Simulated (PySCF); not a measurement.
# C₇H₁₅N₃P+: NMR shifts at several levels of theory

Aim: compute the NMR shifts of C₇H₁₅N₃P+ (`C[P+]12CN3CN(CN(C3)C1)C2`) at several levels, and see how far they spread and what each costs.

Programs: PySCF 2.14.0, with density-fitted response routines of our own. Each step states its level of theory. These are calculated values for one molecule in the gas phase, unless marked as measured. Atoms are numbered from 0 throughout.

## (1) The starting structure

26 atoms, charge 1, multiplicity 1; geometry from: GFN2-xTB.

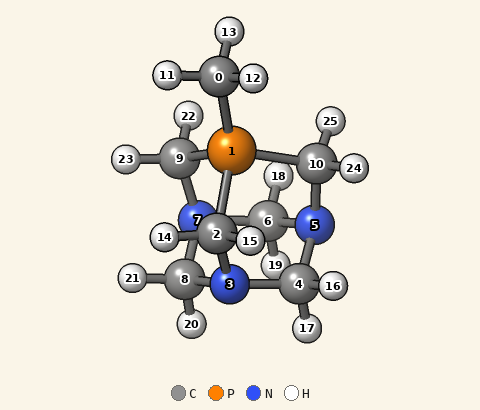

As it starts; carbon grey, phosphorus orange, nitrogen blue, hydrogen white, atoms numbered.

## (2) Relaxing the molecule at PBE0-D3(BJ)/def2-SVP

What the job is given:

```
{"job": {"xc": "PBE0", "basis": "def2-SVP", "d3": "d3bj", "grid": 1, "kind": "geom"}, "charge": 1, "multiplicity": 1}
C      3.070580    -0.115400     0.177590
P      1.261470    -0.046650     0.073720
C      0.329420    -1.597750     0.461640
N     -1.075520    -1.307830     0.314740
C     -1.431510    -0.925620    -1.044470
N     -0.912060     0.384600    -1.409410
C     -1.379640     1.375130    -0.450000
N     -1.024310     1.035250     0.919390
C     -1.540080    -0.286240     1.242220
C      0.389700     1.160120     1.173330
C      0.521590     0.393230    -1.564530
H      3.366080    -0.388790     1.190960
H      3.447830    -0.859220    -0.523700
H      3.486100     0.861500    -0.070150
H      0.538310    -1.920730     1.489050
H      0.617590    -2.400960    -0.224120
H     -1.056320    -1.675540    -1.744960
H     -2.520780    -0.892060    -1.115230
H     -0.965460     2.353770    -0.704110
H     -2.468540     1.426260    -0.515680
H     -2.630210    -0.248270     1.189190
H     -1.246450    -0.555590     2.259610
H      0.723020     2.180860     0.957770
H      0.600780     0.937000     2.226510
H      0.818870    -0.338190    -2.326230
H      0.856590     1.387270    -1.880960
```

The log of the run:

```text
step   0  E = -780.10758989  max force = 0.013443
step   1  E = -780.10880959  max force = 0.002340
step   2  E = -780.10884936  max force = 0.000659
step   3  E = -780.10885251  max force = 0.000132
optimisation converged
```

Run time: 58 s. Hardware: 8 threads of Intel Xeon Platinum 8488C (Sapphire Rapids), shared host.

The steps of the relaxation:

```csv
step,energy from step 0 (eV),largest force component (eV/Å)
0,0.0000,0.6913
1,-0.0332,0.1203
2,-0.0343,0.0339
3,-0.0344,0.0068
```

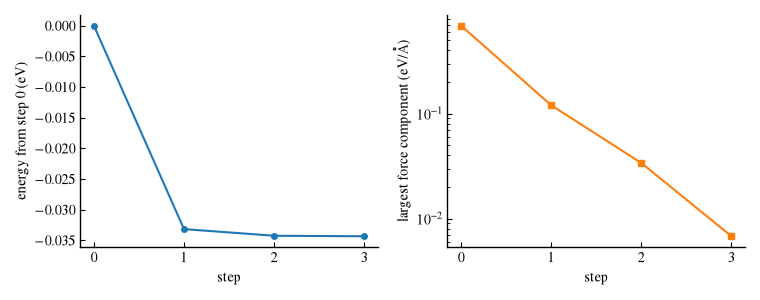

Energy and force, step by step.

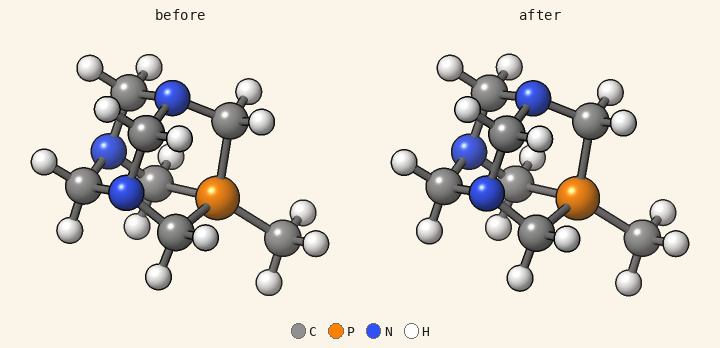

Before and after, at one scale.

Distances of close pairs at the start and the end, largest changes first:

```csv
bond,before (Å),after (Å),change (Å)
C0–P1,1.813,1.796,-0.017
C0–H12,1.090,1.101,+0.011
C0–H13,1.090,1.101,+0.011
C0–H11,1.090,1.101,+0.010
C2–H15,1.095,1.102,+0.008
C6–H18,1.093,1.100,+0.008
C4–H16,1.093,1.100,+0.008
C8–H21,1.093,1.100,+0.008
```

The end geometry stands in the next job.

```csv
at the end point,value
point group (found at 0.08 Å tolerance),C3v
"rotational constants (GHz, main isotopes)","1.630, 1.005, 1.005"
```

## (3) Nuclear shieldings: PBE0/pcSseg-1

What the job is given:

```
{"job": {"kind": "nmr", "xc": "PBE0", "basis": "pcSseg-1", "pop": false}, "charge": 1, "multiplicity": 1}
C      3.043653    -0.113974     0.175650
P      1.251522    -0.046309     0.071909
C      0.331660    -1.601950     0.462597
N     -1.076812    -1.312345     0.315124
C     -1.434178    -0.927120    -1.046396
N     -0.914407     0.386579    -1.413117
C     -1.382435     1.378047    -0.449714
N     -1.024649     1.038538     0.924000
C     -1.542249    -0.288023     1.244846
C      0.392930     1.161614     1.178287
C      0.522685     0.394793    -1.569507
H      3.347523    -0.389265     1.197066
H      3.429620    -0.864718    -0.530617
H      3.468916     0.869794    -0.074809
H      0.566306    -1.925979     1.489959
H      0.647558    -2.405057    -0.223468
H     -1.070578    -1.684630    -1.756805
H     -2.530811    -0.897763    -1.120325
H     -0.978407     2.368613    -0.707177
H     -2.478325     1.435278    -0.517421
H     -2.640119    -0.251264     1.197111
H     -1.260376    -0.560602     2.272909
H      0.749022     2.182720     0.963889
H      0.630102     0.937145     2.231295
H      0.845099    -0.335937    -2.329498
H      0.883801     1.387965    -1.883616
```

Level: GIAO PBE0/pcSseg-1 NMR shielding, non-relativistic, gas phase.

The log of the run:

```text
coarse grid: 21712 points
cycle   1  E = -780.3095847421  dE =  2.100e+00  |g| = 4.661e-01  |ddm| = 4.715e+00
cycle   2  E = -780.3016355641  dE =  7.949e-03  |g| = 4.999e-01  |ddm| = 1.272e+00
cycle   3  E = -780.3584848693  dE = -5.685e-02  |g| = 9.399e-02  |ddm| = 7.754e-01
cycle   4  E = -780.3602116187  dE = -1.727e-03  |g| = 3.363e-02  |ddm| = 1.278e-01
cycle   5  E = -780.3604469533  dE = -2.353e-04  |g| = 9.991e-03  |ddm| = 5.233e-02
cycle   6  E = -780.3604718494  dE = -2.490e-05  |g| = 2.090e-03  |ddm| = 1.401e-02
cycle   7  E = -780.3604728375  dE = -9.881e-07  |g| = 4.680e-04  |ddm| = 2.182e-03
final grid: 203944 points
cycle   8  E = -780.4232207444  dE = -8.717e-05  |g| = 1.096e-02  |ddm| = 7.444e-02
cycle   9  E = -780.4232096464  dE =  1.110e-05  |g| = 1.304e-02  |ddm| = 2.311e-02
cycle  10  E = -780.4232508695  dE = -4.122e-05  |g| = 1.578e-03  |ddm| = 1.493e-02
cycle  11  E = -780.4232514102  dE = -5.407e-07  |g| = 3.878e-04  |ddm| = 2.251e-03
cycle  12  E = -780.4232514432  dE = -3.303e-08  |g| = 7.861e-05  |ddm| = 4.526e-04
cycle  13  E = -780.4232514444  dE = -1.111e-09  |g| = 2.969e-05  |ddm| = 1.590e-04
cycle  14  E = -780.4232514446  dE = -2.060e-10  |g| = 3.954e-06  |ddm| = 3.701e-05
converged SCF energy = -780.4232514446

GIAO shielding tensors (ppm)
atom      isotropic    diamagn.    paramagn.     s11        s22        s33       span
  0 C      180.148     254.200     -74.052    173.687    173.707    193.049     19.362
  1 P      416.569     970.014    -553.445    405.389    405.549    438.769     33.379
  2 C      131.373     251.556    -120.184    116.053    116.870    161.194     45.141
  3 N      203.985     326.487    -122.502    164.017    212.861    235.079     71.062
  4 C      110.396     249.139    -138.743     97.099    111.292    122.796     25.697
  5 N      203.919     326.498    -122.579    163.984    212.822    234.951     70.967
  6 C      110.371     249.138    -138.767     97.076    111.265    122.770     25.694
  7 N      203.915     326.497    -122.582    163.971    212.827    234.947     70.976
  8 C      110.371     249.144    -138.773     97.074    111.263    122.775     25.701
  9 C      131.314     251.548    -120.234    116.010    116.780    161.151     45.142
 10 C      131.314     251.540    -120.226    116.001    116.788    161.154     45.153
 11 H       29.893      28.269       1.624     24.745     27.204     37.730     12.986
 12 H       29.893      28.267       1.626     24.744     27.203     37.732     12.987
 13 H       29.892      28.264       1.628     24.742     27.200     37.734     12.992
 14 H       26.943      30.956      -4.013     23.014     26.182     31.633      8.620
 15 H       26.942      30.952      -4.010     23.009     26.180     31.637      8.627
 16 H       26.989      30.540      -3.550     23.366     25.783     31.818      8.452
 17 H       26.740      29.884      -3.145     22.745     25.445     32.028      9.283
 18 H       26.990      30.543      -3.553     23.371     25.784     31.814      8.443
 19 H       26.739      29.882      -3.143     22.743     25.444     32.028      9.285
 20 H       26.739      29.886      -3.147     22.744     25.444     32.027      9.283
 21 H       26.989      30.542      -3.553     23.368     25.783     31.817      8.449
 22 H       26.940      30.951      -4.011     23.011     26.177     31.632      8.620
 23 H       26.941      30.952      -4.011     23.010     26.179     31.634      8.624
 24 H       26.941      30.949      -4.008     23.012     26.178     31.634      8.623
 25 H       26.940      30.948      -4.009     23.010     26.177     31.632      8.621
```

Wall time 46 s (8 threads of Intel Xeon Platinum 8488C (Sapphire Rapids), shared host).

Shifts follow as δ = σ(reference) − σ, with reference shieldings (ppm) from runs at the same level and on the same kind of geometry: 1H TMS 31.27, 13C TMS 184.4, 15N NH3 265.7, 31P H3PO4 310.1. The references are single molecules in the gas phase, so shifts against H2O, NH3, PH3, H3PO4 or CFCl3 are not on the usual liquid scales and can be off by tens of ppm. Atoms listed in one row are averaged.

```csv
atoms,environment,σ (ppm),δ (ppm)
"C4, C6, C8",sp3 CH2 bonded to 2 N,110.4,74.0
"C2, C9, C10",sp3 CH2 bonded to N and P,131.3,53.1
C0,methyl carbon bonded to P,180.1,4.3
"H17, H19, H20",hydrogen on an sp3 CH2 bonded to 2 N,26.74,4.53
"H14, H15, H22, H23, H24, H25",hydrogen on an sp3 CH2 bonded to N and P,26.94,4.33
"H16, H18, H21",hydrogen on an sp3 CH2 bonded to 2 N,26.99,4.28
"H11, H12, H13",hydrogen on a methyl carbon bonded to P,29.89,1.37
P1,"phosphorus bonded to 4 C, in a 6-membered ring",416.6,-106.4
"N3, N5, N7",amine nitrogen,203.9,61.7
```

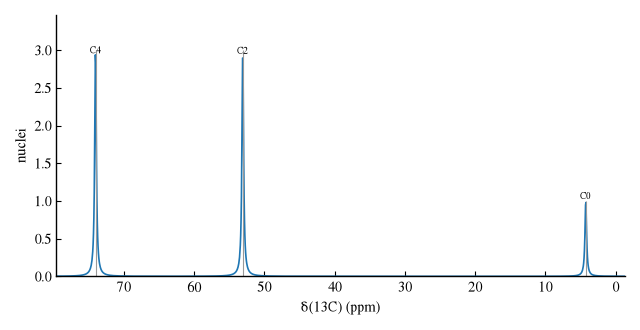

13C lines at the computed shifts, without couplings. Lines are broadened to a width of 0.28 ppm (Lorentzian).

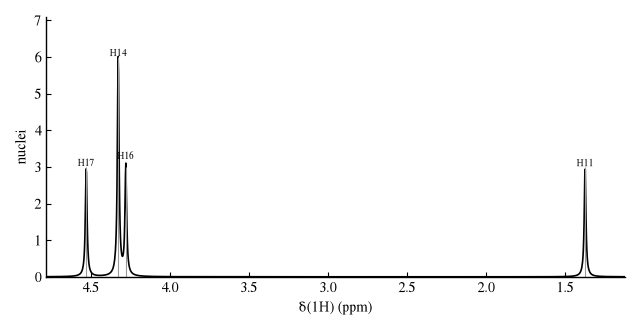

1H lines at the computed shifts, without couplings. Lines are broadened to a width of 0.01 ppm (Lorentzian).

Ring of atoms P1, C2, N3, C4, N5, C10: NICS(0) 2.6, NICS(1) 2.0, NICS(1)zz -0.1 ppm (means of both faces; NICS(1) differs between them: 3.5 and 0.5). The ring holds saturated atoms, so no π current runs round it: these values come from its σ bonds, any local π bonds and neighbouring rings, and say nothing of aromaticity.

The two faces differ (NICS(1)zz -5.0 and 4.8 ppm, in the same order).

Ring of atoms P1, C2, N3, N7, C8, C9: NICS(0) 2.6, NICS(1) 2.0, NICS(1)zz -0.1 ppm (means of both faces; NICS(1) differs between them: 3.5 and 0.5). The ring holds saturated atoms, so no π current runs round it: these values come from its σ bonds, any local π bonds and neighbouring rings, and say nothing of aromaticity.

The two faces differ (NICS(1)zz -5.0 and 4.8 ppm, in the same order).

Ring of atoms P1, N5, C6, N7, C9, C10: NICS(0) 2.6, NICS(1) 2.0, NICS(1)zz -0.1 ppm (means of both faces; NICS(1) differs between them: 3.5 and 0.5). The ring holds saturated atoms, so no π current runs round it: these values come from its σ bonds, any local π bonds and neighbouring rings, and say nothing of aromaticity.

The two faces differ (NICS(1)zz -5.0 and 4.8 ppm, in the same order).

## (4) Nuclear shieldings: PBE/pcSseg-1

Settings changed since step 3:

```diff
@@ -1,2 +1,2 @@
-{"job": {"kind": "nmr", "xc": "PBE0", "basis": "pcSseg-1", "pop": false}, "charge": 1, "multiplicity": 1}
+{"job": {"kind": "nmr", "xc": "PBE", "basis": "pcSseg-1", "pop": false}, "charge": 1, "multiplicity": 1}
 C      3.043653    -0.113974     0.175650
```

Level: GIAO PBE/pcSseg-1 NMR shielding, non-relativistic, gas phase.

The log of the run:

```text
coarse grid: 21712 points
cycle   1  E = -780.1674405223  dE =  1.653e+00  |g| = 6.158e-01  |ddm| = 4.781e+00
cycle   2  E = -779.9854898752  dE =  1.820e-01  |g| = 1.033e+00  |ddm| = 2.350e+00
cycle   3  E = -780.2433879742  dE = -2.579e-01  |g| = 2.807e-01  |ddm| = 1.904e+00
cycle   4  E = -780.2618459027  dE = -1.846e-02  |g| = 6.000e-02  |ddm| = 4.240e-01
cycle   5  E = -780.2626032949  dE = -7.574e-04  |g| = 1.879e-02  |ddm| = 7.964e-02
cycle   6  E = -780.2626784751  dE = -7.518e-05  |g| = 7.941e-03  |ddm| = 2.857e-02
cycle   7  E = -780.2626937523  dE = -1.528e-05  |g| = 1.189e-03  |ddm| = 9.305e-03
cycle   8  E = -780.2626940951  dE = -3.428e-07  |g| = 2.330e-04  |ddm| = 1.937e-03
final grid: 203944 points
cycle   9  E = -780.3484831041  dE = -1.045e-04  |g| = 1.844e-02  |ddm| = 1.045e-01
cycle  10  E = -780.3483474276  dE =  1.357e-04  |g| = 2.957e-02  |ddm| = 4.832e-02
cycle  11  E = -780.3485661007  dE = -2.187e-04  |g| = 4.276e-03  |ddm| = 3.638e-02
cycle  12  E = -780.3485704719  dE = -4.371e-06  |g| = 8.966e-04  |ddm| = 6.901e-03
cycle  13  E = -780.3485706506  dE = -1.787e-07  |g| = 1.427e-04  |ddm| = 1.238e-03
cycle  14  E = -780.3485706540  dE = -3.420e-09  |g| = 7.113e-05  |ddm| = 2.768e-04
cycle  15  E = -780.3485706552  dE = -1.207e-09  |g| = 1.256e-05  |ddm| = 8.734e-05
cycle  16  E = -780.3485706552  dE = -2.910e-11  |g| = 6.128e-06  |ddm| = 1.956e-05
converged SCF energy = -780.3485706552

GIAO shielding tensors (ppm)
atom      isotropic    diamagn.    paramagn.     s11        s22        s33       span
  0 C      174.636     254.041     -79.405    167.283    167.305    189.321     22.038
  1 P      412.537     970.603    -558.066    399.066    399.217    439.328     40.262
  2 C      123.209     252.438    -129.228    107.238    108.052    154.338     47.099
  3 N      191.543     326.998    -135.455    147.571    203.387    223.671     76.101
  4 C      103.121     251.429    -148.307     88.658    103.691    117.015     28.358
  5 N      191.473     327.013    -135.539    147.534    203.350    223.536     76.002
  6 C      103.095     251.423    -148.328     88.633    103.666    116.986     28.354
  7 N      191.467     327.011    -135.544    147.515    203.359    223.526     76.011
  8 C      103.096     251.433    -148.338     88.629    103.663    116.994     28.365
  9 C      123.149     252.430    -129.281    107.144    108.008    154.296     47.152
 10 C      123.147     252.420    -129.273    107.147    108.000    154.295     47.148
 11 H       29.909      28.459       1.451     25.093     27.314     37.321     12.228
 12 H       29.909      28.457       1.452     25.093     27.313     37.322     12.229
 13 H       29.908      28.453       1.455     25.090     27.311     37.324     12.234
 14 H       26.630      31.163      -4.533     22.853     26.320     30.717      7.864
 15 H       26.630      31.159      -4.529     22.849     26.319     30.721      7.872
 16 H       26.704      30.863      -4.159     23.260     25.837     31.016      7.756
 17 H       26.492      29.930      -3.438     22.753     25.535     31.188      8.435
 18 H       26.704      30.865      -4.161     23.263     25.839     31.011      7.748
 19 H       26.491      29.926      -3.436     22.751     25.534     31.188      8.437
 20 H       26.491      29.932      -3.441     22.752     25.534     31.187      8.435
 21 H       26.704      30.865      -4.161     23.261     25.837     31.014      7.753
 22 H       26.627      31.158      -4.531     22.851     26.316     30.716      7.865
 23 H       26.629      31.160      -4.531     22.849     26.318     30.719      7.869
 24 H       26.629      31.156      -4.527     22.851     26.318     30.719      7.868
 25 H       26.627      31.156      -4.528     22.849     26.316     30.716      7.866
```

Wall time 34 s (8 threads of Intel Xeon Platinum 8488C (Sapphire Rapids), shared host).

In short: δ C4 76.9, C2 56.9, C0 5.4, P1 -116.9, H17 4.71, H14 4.57 ppm (means over like atoms).

## (5) Shielding tensors: wB97X-D/pcSseg-1

Settings changed since step 4:

```diff
@@ -1,2 +1,2 @@
-{"job": {"kind": "nmr", "xc": "PBE", "basis": "pcSseg-1", "pop": false}, "charge": 1, "multiplicity": 1}
+{"job": {"kind": "nmr", "xc": "wB97X-D", "basis": "pcSseg-1", "pop": false}, "charge": 1, "multiplicity": 1}
 C      3.043653    -0.113974     0.175650
```

With the program's defaults for keys left out, this is: GIAO wB97X-D/pcSseg-1 NMR shielding, non-relativistic, gas phase.

The log of the run:

```text
coarse grid: 21712 points
cycle   1  E = -780.7652412377  dE =  2.667e+00  |g| = 5.270e-01  |ddm| = 4.674e+00
cycle   2  E = -780.7997078479  dE = -3.447e-02  |g| = 4.169e-01  |ddm| = 1.094e+00
cycle   3  E = -780.8355825542  dE = -3.587e-02  |g| = 5.125e-02  |ddm| = 5.246e-01
cycle   4  E = -780.8361623384  dE = -5.798e-04  |g| = 2.261e-02  |ddm| = 7.603e-02
cycle   5  E = -780.8362667918  dE = -1.045e-04  |g| = 6.713e-03  |ddm| = 3.116e-02
cycle   6  E = -780.8362775593  dE = -1.077e-05  |g| = 1.034e-03  |ddm| = 9.845e-03
cycle   7  E = -780.8362779317  dE = -3.725e-07  |g| = 4.779e-04  |ddm| = 2.351e-03
final grid: 203944 points
cycle   8  E = -780.9110518353  dE = -3.058e-04  |g| = 7.408e-03  |ddm| = 7.446e-02
cycle   9  E = -780.9110580070  dE = -6.172e-06  |g| = 6.782e-03  |ddm| = 1.759e-02
cycle  10  E = -780.9110676390  dE = -9.632e-06  |g| = 7.413e-04  |ddm| = 7.645e-03
cycle  11  E = -780.9110677884  dE = -1.495e-07  |g| = 5.076e-04  |ddm| = 1.846e-03
cycle  12  E = -780.9110678531  dE = -6.470e-08  |g| = 6.450e-05  |ddm| = 5.702e-04
cycle  13  E = -780.9110678550  dE = -1.838e-09  |g| = 2.539e-05  |ddm| = 1.942e-04
cycle  14  E = -780.9110678552  dE = -2.462e-10  |g| = 1.062e-05  |ddm| = 7.019e-05
converged SCF energy = -780.9110678552

GIAO shielding tensors (ppm)
atom      isotropic    diamagn.    paramagn.     s11        s22        s33       span
  0 C      180.726     254.144     -73.418    174.868    174.884    192.426     17.558
  1 P      408.316     970.638    -562.322    400.071    400.204    424.672     24.601
  2 C      132.469     252.203    -119.734    117.050    118.353    162.005     44.956
  3 N      207.664     327.723    -120.059    170.463    213.972    238.557     68.094
  4 C      111.021     248.611    -137.590     98.004    112.256    122.802     24.798
  5 N      207.596     327.728    -120.132    170.423    213.945    238.421     67.998
  6 C      110.992     248.612    -137.620     97.984    112.222    122.770     24.785
  7 N      207.591     327.725    -120.134    170.420    213.940    238.412     67.992
  8 C      110.991     248.615    -137.624     97.976    112.222    122.775     24.799
  9 C      132.408     252.195    -119.787    117.010    118.252    161.963     44.954
 10 C      132.417     252.189    -119.773    116.998    118.274    161.978     44.980
 11 H       29.972      28.287       1.686     24.771     27.321     37.825     13.054
 12 H       29.972      28.289       1.684     24.770     27.321     37.826     13.055
 13 H       29.972      28.283       1.689     24.769     27.318     37.828     13.059
 14 H       27.192      31.207      -4.014     23.227     26.307     32.043      8.815
 15 H       27.191      31.203      -4.012     23.223     26.306     32.044      8.820
 16 H       27.211      30.757      -3.546     23.487     25.957     32.188      8.702
 17 H       26.952      30.045      -3.093     22.844     25.602     32.410      9.566
 18 H       27.212      30.762      -3.550     23.492     25.959     32.183      8.691
 19 H       26.951      30.044      -3.093     22.842     25.601     32.409      9.566
 20 H       26.951      30.045      -3.095     22.843     25.601     32.408      9.566
 21 H       27.211      30.761      -3.550     23.489     25.957     32.185      8.697
 22 H       27.190      31.204      -4.013     23.226     26.304     32.041      8.816
 23 H       27.190      31.201      -4.012     23.222     26.305     32.042      8.819
 24 H       27.191      31.202      -4.011     23.226     26.304     32.042      8.817
 25 H       27.190      31.201      -4.012     23.225     26.303     32.041      8.816
```

It took 58 s on 8 threads of Intel Xeon Platinum 8488C (Sapphire Rapids), shared host.

In short: δ C4 73.5, C2 52.1, C0 3.8, P1 -101.1, H17 4.43, H14 4.19 ppm (means over like atoms).

(Continued in part 2 of 2.)
